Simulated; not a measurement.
# WC2: candidate structures

Which of 2 starting structures gives the lowest energy for WC2? Each is relaxed alike.

Method: DFT PBE, scalar-relativistic, plane waves, PAW.

## 1. The starting structure

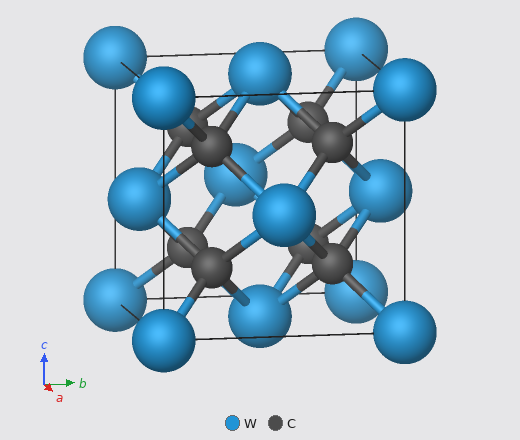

The starting structure, seen slightly off an axis (tungsten blue, carbon dark grey). Atoms on the faces are drawn again on the opposite ones. The cell drawn here is the conventional one.

Coordinates:

```
W C
1.0
     0.00000    2.47975    2.47975
     2.47975    0.00000    2.47975
     2.47975    2.47975    0.00000
W C
1 2
Cartesian
  0.0000 0.0000 0.0000
  1.2399 1.2399 1.2399
  3.7196 3.7196 3.7196
```

This is candidate A: fluorite type (Fm-3m, No. 225).

## 2. Probe: one point at the start (candidate A)

The input, input.yaml:

```yaml
crystal:
  lattice:
    - [0.0, 2.4797513016, 2.4797513016]
    - [2.4797513016, 0.0, 2.4797513016]
    - [2.4797513016, 2.4797513016, 0.0]
  atoms:
    - { symbol: W, position: [0.0, 0.0, 0.0] }
    - { symbol: C, position: [0.25, 0.25, 0.25] }
    - { symbol: C, position: [0.75, 0.75, 0.75] }
basis:
  ecutwfc: 420
kpoints:
  mp_grid: { grid: [6, 6, 6] }
hamiltonian:
  xc: pbe
scf:
  occupations: { method: gaussian, width: 0.1 }
  lower_state_search: "off"
output:
  forces: true
  stress: true
  eigenvalues: true
```

On the command line:

```
> dft run input.yaml --threads 1 --pin off --max-ram 2560MiB --backend cpu --events-out ev --progress --plain --runs-dir out
```

Standard output, shortened:

```text
[...]
SCF converged after 6 iterations
Free energy (F): -10881.519215 eV
[...]
E sigma→0 (E₀):  -10881.511826 eV
Entropy (-TS):   -0.014778 eV (-4.926 meV/atom)
Fermi energy:    16.350972 eV
[...]
--- Forces (eV/Å), atoms counted from 1 ---
  atom   1  W     -0.00000000     0.00000000    -0.00000000
  atom   2  C     -0.00000000    -0.00000000     0.00000000
  atom   3  C     -0.00000000     0.00000000     0.00000000
[...]
--- Stress (GPa, compression-positive) ---
       15.540017      -0.000000      -0.000000
        0.000000      15.540017       0.000000
       -0.000000       0.000000      15.540017
  P = ⅓ Tr σ = 15.5400 GPa (155.400 kbar)
--- Band table (eV; the first three rows and the last of 16) ---
  k-point 0: bands = ["-58.1818", "-22.4186", "-22.4186", "-22.4186", "1.1761", "9.5512", "9.5512", "9.5512", "10.2401", "15.9054", "15.9054", "18.1274", "18.1274", "18.1274", "25.9770"]
[...]
```

Wall time 1.5 s (1 thread of an x86-64 CPU, shared host); peak memory 0.29 GiB.

The probe gives pressure 15.5 GPa, largest force 0.00 eV/Å, gap on this mesh none (metal). With stress or forces this large, a rough relaxation on a coarse mesh goes ahead of the careful one.

## 3. Rough relaxation on the coarse mesh (candidate A)

Changes to input.yaml since step 2:

```diff
@@ -22 +22,6 @@
   eigenvalues: true
+relax:
+  adjacent_minimum: "off"
+  f_tol: 0.04
+  max_steps: 70
+  cell: { stress_tol: 0.4 }
```

On the command line:

```
> dft run input.yaml --threads 1 --pin off --max-ram 2560MiB --backend cpu --events-out ev --progress --plain --runs-dir out
```

Standard output:

```text
Warning: RAYON_NUM_THREADS=1 ignored (pool sized by the plan → 1); use --threads N
Engine: dft, x86_64-unknown-linux-gnu
Pseudopotentials: kind: paw
Pseudopotential: W, paw, valence charge 14, recommended cutoff 420 eV (normal), W.paw
Pseudopotential: C, paw, valence charge 4, recommended cutoff 420 eV (normal), C.paw
Functional definition: PBE
  parameter kappa = 0.804
  parameter beta = 0.06672455060314922
  exchange = pbe_x(kappa = kappa, mu = beta*pi^2/3)
  correlation = pbe_c(beta = beta)
Crystal: 3 atoms, lattice volume = 30.497 Å³
Basis set: ecut = 420 eV, 609 PW (Γ), exchange–correlation on 48×48×48 points (8 copies of the dense FFT grid, shifted against one another)
Bands: 15, of which v1, the nominal top of the filled ones, is band 11 counted from 1 (10 counted from 0)
Symmetry: 48 space group operations
Space group: Fm-3m (ITA 225), of the structure as read, at distance tolerance 3.1e-5 Å
k-points: 16 of 216
Non-local potential: W, projectors of the file, l = 0: 3, l = 1: 2, l = 2: 2, l = 3: 1
Non-local potential: C, projectors of the file, l = 0: 2, l = 1: 2, l = 2: 1
PAW form: soft (Blöchl's): semilocal exchange-correlation on the pseudo side does not see the compensation charge
PAW one-centre angular grid: W, 590 points (default); XC on 64 Gauss nodes
PAW one-centre angular grid: C, 110 points (default); XC on 64 Gauss nodes
Initial density: superposition of atomic densities (neutral atoms: chi_scale 0, normalization atom), corrected by the library's trained network
Initial wavefunctions: pseudopotential atomic-orbital guess
Functional: x = pbe(κ = 0.804, μ = 0.2195149727645171), c = pbe(β = 0.06672455060314922)
SCF iter   1: F=—  HF=-10881.517978 eV  |F-HF|=—  |Δ(HF+E_count)|=         —  Δρ=4.84e-3  dr2=5.51e-3  ethr=1.77e-3  ⟨swp⟩=5.4  Hψ=1305  notcnv=0
preconditioner: auto → Kerker (q_TF=auto, 2.584 Å⁻¹)  [metal: Δε(μ)=0.046 eV  Ē_g=8.548 eV  σ=0.100 eV  W_gap=0.25  n_scr=14 (ndim 8)  ℏωp=25.2 eV  f_vac=0.000  D(μ)=2.99/eV (n_scr^D=50)]
SCF iter   2: F=—  HF=-10881.518775 eV  |F-HF|=—  |Δ(HF+E_count)|=   7.96e-4  Δρ=2.63e-3  dr2=1.64e-3  ethr=2.50e-5  ⟨swp⟩=1.1  Hψ=369  notcnv=0
SCF iter   3: F=—  HF=-10881.519207 eV  |F-HF|=—  |Δ(HF+E_count)|=   4.32e-4  Δρ=2.74e-4  dr2=2.35e-5  ethr=7.45e-6  ⟨swp⟩=2.2  Hψ=325  notcnv=0
SCF iter   4: F=—  HF=-10881.519214 eV  |F-HF|=—  |Δ(HF+E_count)|=   7.57e-6  Δρ=7.00e-5  dr2=2.26e-6  ethr=1.07e-7  ⟨swp⟩=2.3  Hψ=348  notcnv=0
SCF iter   5: F=—  HF=-10881.519215 eV  |F-HF|=—  |Δ(HF+E_count)|=   9.53e-7  Δρ=2.49e-5  dr2=1.62e-7  ethr=1.03e-8  ⟨swp⟩=2.0  Hψ=325  notcnv=0
SCF iter   6: F=-10881.519215 eV  HF=-10881.519215 eV  |F-HF|=8.43e-9  |Δ(HF+E_count)|=   2.83e-7  Δρ=4.46e-6  dr2=4.63e-9  ethr=4.55e-10  ⟨swp⟩=5.2  Hψ=962  notcnv=0
SCF 1 converged in 6 iterations: F = -10881.519215 eV  dr2 = 4.63e-9
relax step   1: F+E_penalty+E_count = -10881.51921535 eV  Δ(F+E_penalty+E_count) = +0.000e0 eV  max|allowed force component| = 4.048e-18 eV/Å  Δτ_max = 0.0000 Å  P = +15.540 GPa  Ω = 30.497 Å³  (6 SCF iters, dr2 threshold 1.00e-7 eV, accepted)
Crystal: 3 atoms, lattice volume = 32.252 Å³
Initial density: handed on by an earlier stage of this run
Initial wavefunctions: those handed on with the density
iter 1 solved again at ethr=2.71e-4 eV; its pass at ethr=3.10e-3 eV (dr2=5.95e-2 eV) is discarded
SCF iter   1: F=—  HF=-10881.601582 eV  |F-HF|=—  |Δ(HF+E_count)|=         —  Δρ=1.24e-2  dr2=6.07e-2  ethr=2.71e-4  ⟨swp⟩=1.0  Hψ=1599  notcnv=0
preconditioner: auto → Kerker (q_TF=auto, 2.560 Å⁻¹)  [metal: Δε(μ)=0.072 eV  Ē_g=8.127 eV  σ=0.100 eV  W_gap=0.38  n_scr=14 (ndim 8)  ℏωp=24.5 eV  f_vac=0.006  D(μ)=3.10/eV (n_scr^D=50)]
SCF iter   2: F=—  HF=-10881.592456 eV  |F-HF|=—  |Δ(HF+E_count)|=   9.13e-3  Δρ=6.03e-3  dr2=1.47e-2  ethr=2.71e-4  ⟨swp⟩=1.0  Hψ=240  notcnv=0
SCF iter   3: F=—  HF=-10881.589301 eV  |F-HF|=—  |Δ(HF+E_count)|=   3.15e-3  Δρ=9.90e-4  dr2=4.02e-4  ethr=6.68e-5  ⟨swp⟩=2.3  Hψ=331  notcnv=0
SCF iter   4: F=—  HF=-10881.589471 eV  |F-HF|=—  |Δ(HF+E_count)|=   1.70e-4  Δρ=4.17e-4  dr2=7.03e-5  ethr=1.83e-6  ⟨swp⟩=2.1  Hψ=337  notcnv=0
SCF iter   5: F=—  HF=-10881.589488 eV  |F-HF|=—  |Δ(HF+E_count)|=   1.72e-5  Δρ=9.13e-5  dr2=1.68e-6  ethr=3.19e-7  ⟨swp⟩=2.1  Hψ=324  notcnv=0
SCF iter   6: F=-10881.589491 eV  HF=-10881.589491 eV  |F-HF|=9.22e-9  |Δ(HF+E_count)|=   2.87e-6  Δρ=1.26e-5  dr2=4.78e-8  ethr=1.36e-9  ⟨swp⟩=6.7  Hψ=1205  notcnv=0
SCF 2 converged in 6 iterations: F = -10881.589491 eV  dr2 = 4.78e-8
relax step   2: F+E_penalty+E_count = -10881.58949082 eV  Δ(F+E_penalty+E_count) = -7.028e-2 eV  max|allowed force component| = 9.483e-17 eV/Å  Δτ_max = 0.0000 Å  P = -1.191 GPa  Ω = 32.252 Å³  energy of the carried Pulay correction = -4.018e-3 eV  (6 SCF iters, dr2 threshold 3.00e-7 eV, accepted)
Crystal: 3 atoms, lattice volume = 32.120 Å³
iter 1 solved again at ethr=1.54e-6 eV; its pass at ethr=3.10e-3 eV (dr2=3.40e-4 eV) is discarded
SCF iter   1: F=—  HF=-10881.590376 eV  |F-HF|=—  |Δ(HF+E_count)|=         —  Δρ=8.97e-4  dr2=3.16e-4  ethr=1.54e-6  ⟨swp⟩=2.1  Hψ=1514  notcnv=0
preconditioner: auto → Kerker (q_TF=auto, 2.562 Å⁻¹)  [metal: Δε(μ)=0.066 eV  Ē_g=8.172 eV  σ=0.100 eV  W_gap=0.36  n_scr=14 (ndim 8)  ℏωp=24.5 eV  f_vac=0.001  D(μ)=3.22/eV (n_scr^D=50)]
SCF iter   2: F=—  HF=-10881.590330 eV  |F-HF|=—  |Δ(HF+E_count)|=   4.58e-5  Δρ=4.41e-4  dr2=7.85e-5  ethr=1.44e-6  ⟨swp⟩=1.0  Hψ=240  notcnv=0
SCF iter   3: F=—  HF=-10881.590312 eV  |F-HF|=—  |Δ(HF+E_count)|=   1.80e-5  Δρ=7.57e-5  dr2=2.33e-6  ethr=3.57e-7  ⟨swp⟩=2.1  Hψ=317  notcnv=0
SCF iter   4: F=—  HF=-10881.590313 eV  |F-HF|=—  |Δ(HF+E_count)|=   5.87e-7  Δρ=4.27e-5  dr2=7.54e-7  ethr=1.06e-8  ⟨swp⟩=2.0  Hψ=336  notcnv=0
iter 5 did not close the SCF: its close was put off for the readings that it lacked (scf_convergence_deferred on its scf_iter line)
SCF iter   5: F=-10881.590313 eV  HF=-10881.590313 eV  |F-HF|=1.47e-8  |Δ(HF+E_count)|=   1.57e-8  Δρ=1.02e-5  dr2=4.57e-8  ethr=3.43e-9  ⟨swp⟩=2.1  Hψ=313  notcnv=0
SCF iter   6: F=-10881.590313 eV  HF=-10881.590313 eV  |F-HF|=1.02e-10  |Δ(HF+E_count)|=   1.15e-8  Δρ=1.18e-6  dr2=5.31e-10  ethr=2.08e-10  ⟨swp⟩=2.3  Hψ=749  notcnv=0
SCF 3 converged in 6 iterations: F = -10881.590313 eV  dr2 = 5.31e-10
relax step   3: F+E_penalty+E_count = -10881.59031294 eV  Δ(F+E_penalty+E_count) = -8.221e-4 eV  max|allowed force component| = 9.714e-17 eV/Å  Δτ_max = 0.0000 Å  P = -0.093 GPa  Ω = 32.120 Å³  energy of the carried Pulay correction = -3.725e-3 eV  (6 SCF iters, dr2 threshold 3.00e-7 eV, accepted)
Initial wavefunctions: pseudopotential atomic-orbital guess (no wavefunctions were taken with the density)
iter 1 solved again at ethr=5.24e-8 eV; its pass at ethr=3.10e-3 eV (dr2=1.15e-5 eV) is discarded
SCF iter   1: F=—  HF=-10881.594795 eV  |F-HF|=—  |Δ(HF+E_count)|=         —  Δρ=3.37e-4  dr2=6.25e-6  ethr=5.24e-8  ⟨swp⟩=3.8  Hψ=1926  notcnv=0
preconditioner: auto → Kerker (q_TF=auto, 2.562 Å⁻¹)  [metal: Δε(μ)=0.066 eV  Ē_g=8.170 eV  σ=0.100 eV  W_gap=0.36  n_scr=14 (ndim 8)  ℏωp=24.5 eV  f_vac=0.001  D(μ)=3.21/eV (n_scr^D=50)]
SCF iter   2: F=—  HF=-10881.594841 eV  |F-HF|=—  |Δ(HF+E_count)|=   4.55e-5  Δρ=1.77e-4  dr2=1.41e-6  ethr=2.84e-8  ⟨swp⟩=1.7  Hψ=319  notcnv=0
SCF iter   3: F=—  HF=-10881.594857 eV  |F-HF|=—  |Δ(HF+E_count)|=   1.60e-5  Δρ=1.31e-5  dr2=1.25e-8  ethr=6.43e-9  ⟨swp⟩=2.1  Hψ=359  notcnv=0
iter 4 did not close the SCF: its close was put off for the readings that it lacked (scf_convergence_deferred on its scf_iter line)
SCF iter   4: F=-10881.594857 eV  HF=-10881.594857 eV  |F-HF|=1.09e-11  |Δ(HF+E_count)|=   2.98e-8  Δρ=8.79e-7  dr2=1.51e-10  ethr=5.69e-11  ⟨swp⟩=2.3  Hψ=390  notcnv=0
iter 5 did not close the SCF: its close was put off for the readings that it lacked (scf_convergence_deferred on its scf_iter line)
SCF iter   5: F=-10881.594857 eV  HF=-10881.594857 eV  |F-HF|=7.28e-12  |Δ(HF+E_count)|=  2.36e-11  Δρ=2.13e-7  dr2=2.14e-11  ethr=1.00e-12  ⟨swp⟩=2.3  Hψ=319  notcnv=0
SCF iter   6: F=-10881.594857 eV  HF=-10881.594857 eV  |F-HF|=5.46e-12  |Δ(HF+E_count)|=  1.82e-12  Δρ=4.98e-8  dr2=1.30e-12  ethr=1.00e-12  ⟨swp⟩=2.0  Hψ=653  notcnv=0
SCF 4 converged in 6 iterations: F = -10881.594857 eV  dr2 = 1.30e-12
relax step   4: F+E_penalty+E_count = -10881.59485686 eV  Δ(F+E_penalty+E_count) = -4.544e-3 eV  max|allowed force component| = 9.984e-17 eV/Å  Δτ_max = 0.0000 Å  P = +0.046 GPa  Ω = 32.120 Å³  stress off target by 4.62e-2 GPa  SCF on the basis re-selected at this cell (its energy is not comparable with the rows above)  (6 SCF iters)
basis re-selected at this cell: Δ(F+E_penalty+E_count) = -4.544e-3 eV, ΔP = +0.139 GPa vs the last step (what re-selecting the basis moved, of the pressure what is left beyond the Pulay correction that the steps carried, after the strain that the cell walked since its last selection, with what the two solves' SCF thresholds leave and, on support functions, any second-order correction that the steps lacked; it is no measure of the basis error at this ecutwfc). This SCF's stress stands 4.62e-2 GPa from its target on what of the cell is left free (relax.cell.stress_tol is 4.00e-1 GPa) and its largest allowed force component is 9.98e-17 eV/Å (relax.f_tol is 4.00e-2 eV/Å): within both
SCF converged after 6 iterations
Free energy (F): -10881.594857 eV
Harris-Foulkes:  -10881.594857 eV  (|F-HF|=5.46e-12)
Internal energy: -10881.578808 eV  (E = F + TS)
E sigma→0 (E₀):  -10881.586833 eV
Entropy (-TS):   -0.016049 eV (-5.350 meV/atom)
Fermi energy:    15.283858 eV
--- Per-component energies (eV) ---
  E_band       = -124.934642
  E_kinetic    = 619.152157
  E_local      = -968.538577  (includes V_loc(G=0)·N_el)
  E_nonlocal   = 55.117967
  E_hartree    = 329.864421
  E_xc         = -360.777619
  E_vxc        = -354.884407  (∫ρ·V_xc dr)
  E_paw        = -8758.790104  (= ΣΔE_a)
  E_vpaw       = -135.510578  (= ΣTr[D̂ρ^β])
  E_aug_tail   = -0.000067  (compensation charges beyond the density's cutoff)
  E_ewald      = -1797.606988
  E_smearing   = -0.016049  (= −TS)
  E_closure    = -0.000000  (closes the sum)
  Σ components = -10881.594857   (vs F -10881.594857, Δ=0.00e0)
--- Forces (eV/Å), atoms counted from 1 ---
  atom   1  W     -0.00000000     0.00000000    -0.00000000
  atom   2  C     -0.00000000    -0.00000000    -0.00000000
  atom   3  C      0.00000000     0.00000000     0.00000000
  max |Σ_I F_I| component: 1.27e-17 eV/Å
--- Stress (GPa, compression-positive) ---
        0.046210      -0.000000       0.000000
       -0.000000       0.046210       0.000000
       -0.000000      -0.000000       0.046210
  P = ⅓ Tr σ = 0.0462 GPa (0.462 kbar)
--- Band table (eV; the first three rows and the last of 16) ---
  k-point 0: bands = ["-59.3013", "-23.5035", "-23.5035", "-23.5035", "0.5833", "8.9004", "8.9004", "8.9004", "9.1198", "14.9258", "14.9258", "17.0693", "17.0693", "17.0693", "24.3452"]
  k-point 1: bands = ["-59.3000", "-23.5438", "-23.5098", "-23.5098", "1.0774", "6.8631", "9.2026", "9.2026", "11.6285", "14.1264", "14.1264", "16.3035", "17.7711", "17.7711", "21.4982"]
  k-point 2: bands = ["-59.2975", "-23.6233", "-23.5223", "-23.5223", "2.2664", "5.4957", "9.7684", "9.7684", "13.7614", "13.7677", "13.7677", "14.3051", "17.1293", "17.1293", "20.1108"]
  k-point 15: bands = ["-59.2945", "-23.6354", "-23.5881", "-23.5647", "4.6555", "4.7545", "8.0994", "10.0743", "12.2675", "13.1593", "13.5740", "16.1709", "17.3961", "18.2654", "21.3081"]
--- Relaxed structure (3 steps of the walk, 3 accepted, 1 SCFs on fresh bases) ---
  F+E_penalty+E_count = -10881.59485686 eV   max|allowed force component| = 9.984e-17 eV/Å   (the final SCF, on the basis selected at the relaxed cell)
  cell:  # Å, volume = 32.1204 Å³
    - [-4.276423536147513e-50, 2.522999495604642, 2.522999495604642]
    - [2.522999495604642, -1.1209818472370297e-33, 2.522999495604642]
    - [2.522999495604642, 2.522999495604642, -7.260905146876214e-34]
  atoms:
    - { symbol: W, position: [-2.4017041803950467e-34, 1.9533703357092102e-34, 2.354005504437869e-34] }
    - { symbol: C, position: [0.25, 0.25, 0.25] }
    - { symbol: C, position: [0.75, 0.75, 0.75] }
```

Run time: 6.4 s. Hardware: 1 thread of an x86-64 CPU, shared host; peak memory 0.31 GiB.

The steps of the relaxation:

| step | energy from step 1 (eV/cell) | largest force component (eV/Å) | pressure (GPa) | volume (Å³) |
| --- | --- | --- | --- | --- |
| 1 | 0.0000 | 0.0000 | 15.54 | 30.50 |
| 2 | -0.0703 | 0.0000 | -1.19 | 32.25 |
| 3 | -0.0711 | 0.0000 | -0.09 | 32.12 |
| 4 | -0.0756 | 0.0000 | 0.05 | 32.12 |

Step 1 is the start. Step 4 repeats the geometry before it on a plane-wave basis chosen anew for that cell, so its energy need not be comparable with the rows above.

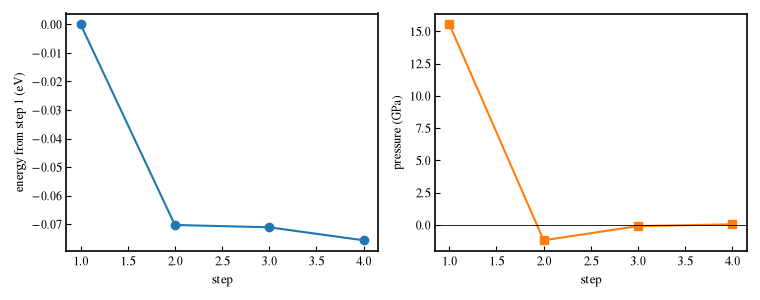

Energy and pressure along the relaxation.

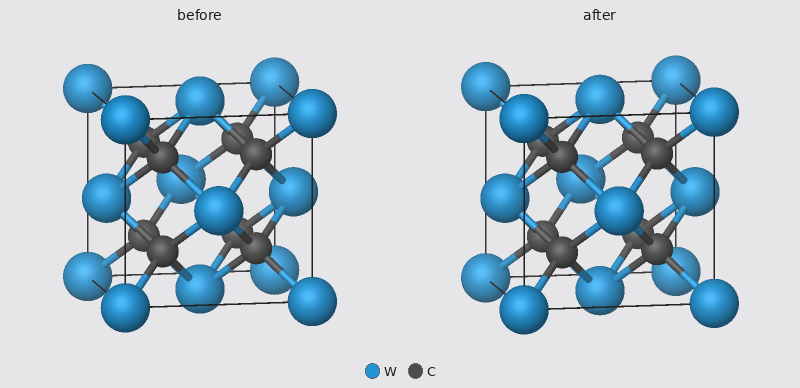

Before and after, at one scale. The change is too small to see at this scale.

Lengths and angles in the start's conventional setting:

|  | before | after | change |
| --- | --- | --- | --- |
| a (Å) | 4.960 | 5.046 | +1.7 % |
| b (Å) | 4.960 | 5.046 | +1.7 % |
| c (Å) | 4.960 | 5.046 | +1.7 % |
| volume (Å³/atom) | 10.17 | 10.71 | +5.3 % |
| shortest distance (Å) | 2.148 | 2.185 | +1.7 % |
| space group (0.01 Å) | Fm-3m | Fm-3m | same |

The run keeps the 48 symmetry operations of the start, so it could not have lowered the symmetry.

## 4. Relaxing cell and atoms (candidate A)

The input, input.yaml:

```yaml
crystal:
  lattice:
    - [0.0, 2.5229994956, 2.5229994956]
    - [2.5229994956, 0.0, 2.5229994956]
    - [2.5229994956, 2.5229994956, 0.0]
  atoms:
    - { symbol: W, position: [0.0, 0.0, 0.0] }
    - { symbol: C, position: [0.25, 0.25, 0.25] }
    - { symbol: C, position: [0.75, 0.75, 0.75] }
basis:
  ecutwfc: 420
kpoints:
  mp_grid: { grid: [16, 16, 16] }
hamiltonian:
  xc: pbe
scf:
  occupations: { method: gaussian, width: 0.1 }
output:
  forces: true
  stress: true
  eigenvalues: true
relax:
  adjacent_minimum: "off"
  f_tol: 0.01
  max_steps: 80
  cell: { stress_tol: 0.05 }
```

On the command line:

```
> dft run input.yaml --threads 1 --pin off --max-ram 2560MiB --backend cpu --events-out ev --progress --plain --runs-dir out
```

Standard output, shortened:

```text
Warning: RAYON_NUM_THREADS=1 ignored (pool sized by the plan → 1); use --threads N
[...]
[... 4 set-up lines as earlier in the session ...]
[...]
Crystal: 3 atoms, lattice volume = 32.120 Å³
[...]
  cell:  # Å, volume = 32.1056 Å³
    - [-2.706916392475782e-35, 2.5226111950756804, 2.5226111950756804]
    - [2.5226111950756804, -1.4330733842518846e-35, 2.5226111950756804]
    - [2.5226111950756804, 2.5226111950756804, -1.2738430082238974e-35]
  atoms:
    - { symbol: W, position: [1.8288577411429235e-35, -1.987888849068395e-35, -1.4047747866749995e-35] }
    - { symbol: C, position: [0.25, 0.25, 0.25] }
    - { symbol: C, position: [0.7499999999999999, 0.7499999999999999, 0.7499999999999999] }
```

Wall time 24 s (1 thread of an x86-64 CPU, shared host); peak memory 0.39 GiB.

The steps of the relaxation:

| step | energy from step 1 (eV/cell) | largest force component (eV/Å) | pressure (GPa) | volume (Å³) |
| --- | --- | --- | --- | --- |
| 1 | 0.0000 | 0.0000 | -0.11 | 32.12 |
| 2 | 0.0000 | 0.0000 | 0.02 | 32.11 |
| 3 | 0.0000 | 0.0000 | 0.02 | 32.11 |

Step 1 is the start. Step 3 repeats the geometry before it on a plane-wave basis chosen anew for that cell, so its energy need not be comparable with the rows above.

Lengths and angles in the start's conventional setting:

|  | before | after | change |
| --- | --- | --- | --- |
| a (Å) | 5.046 | 5.045 | 0.0 % |
| b (Å) | 5.046 | 5.045 | 0.0 % |
| c (Å) | 5.046 | 5.045 | 0.0 % |
| volume (Å³/atom) | 10.71 | 10.70 | 0.0 % |
| shortest distance (Å) | 2.185 | 2.185 | 0.0 % |
| space group (0.01 Å) | Fm-3m | Fm-3m | same |

Forces and stress were held to the start's 48 operations: a distortion of lower symmetry was not tested.

## 5. Candidate B: AlB2 type (P6/mmm, No. 191)

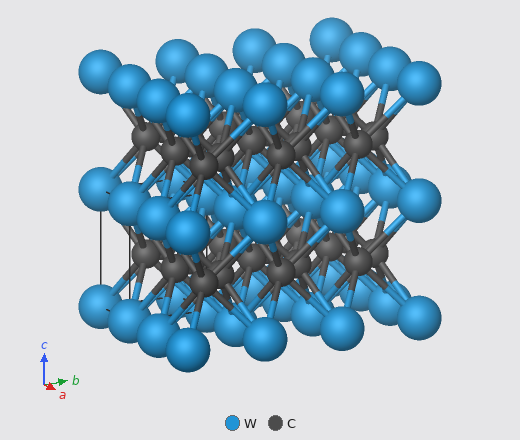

The start of candidate B, seen slightly off an axis (tungsten blue, carbon dark grey); 3×3×2 cells, with atoms on the faces drawn twice.

```
W C
1.0
     3.14944    0.00000    0.00000
    -1.57472    2.72750    0.00000
     0.00000    0.00000    3.40056
W C
1 2
Direct
  0.00000 0.00000 0.00000
  0.33333 0.66667 0.50000
  0.66667 0.33333 0.50000
```

## 6. Probe: one point at the start (candidate B)

The input, input.yaml:

```yaml
crystal:
  lattice:
    - [3.1494446156, 0.0, 0.0]
    - [-1.5747223078, 2.727499045, 0.0]
    - [0.0, 0.0, 3.4005631232]
  atoms:
    - { symbol: W, position: [0.0, 0.0, 0.0] }
    - { symbol: C, position: [0.3333333333, 0.6666666667, 0.5] }
    - { symbol: C, position: [0.6666666667, 0.3333333333, 0.5] }
basis:
  ecutwfc: 420
kpoints:
  mp_grid: { grid: [6, 6, 6] }
hamiltonian:
  xc: pbe
scf:
  occupations: { method: gaussian, width: 0.1 }
  lower_state_search: "off"
output:
  forces: true
  stress: true
  eigenvalues: true
```

On the command line:

```
> dft run input.yaml --threads 1 --pin off --max-ram 2560MiB --backend cpu --events-out ev --progress --plain --runs-dir out
```

Standard output, shortened:

```text
Warning: RAYON_NUM_THREADS=1 ignored (pool sized by the plan → 1); use --threads N
[...]
[... 4 set-up lines as earlier in the session ...]
[...]
Crystal: 3 atoms, lattice volume = 29.211 Å³
[...]
  atom   3  C     -0.00000000     0.00000000    -0.00000000
[...]
--- Stress (GPa, compression-positive) ---
      -20.985417       0.000000      -0.000000
        0.000000     -20.985417       0.000000
       -0.000000       0.000000     -35.646349
  P = ⅓ Tr σ = -25.8724 GPa (-258.724 kbar)
--- Band table (eV; the first three rows and the last of 28) ---
  k-point 0: bands = ["-56.4831", "-20.7835", "-20.5309", "-20.5309", "0.5601", "12.4354", "12.4354", "12.9337", "13.6651", "16.1057", "19.0272", "19.0272", "19.3984", "19.3984", "20.1403"]
[...]
```

It took 1.8 s on 1 thread of an x86-64 CPU, shared host; peak memory 0.3 GiB.

Read-out: pressure -25.9 GPa, largest force 0.00 eV/Å, gap on this mesh none (metal). With stress or forces this large, a rough relaxation on a coarse mesh goes ahead of the careful one.

[end of part 1 of 3]
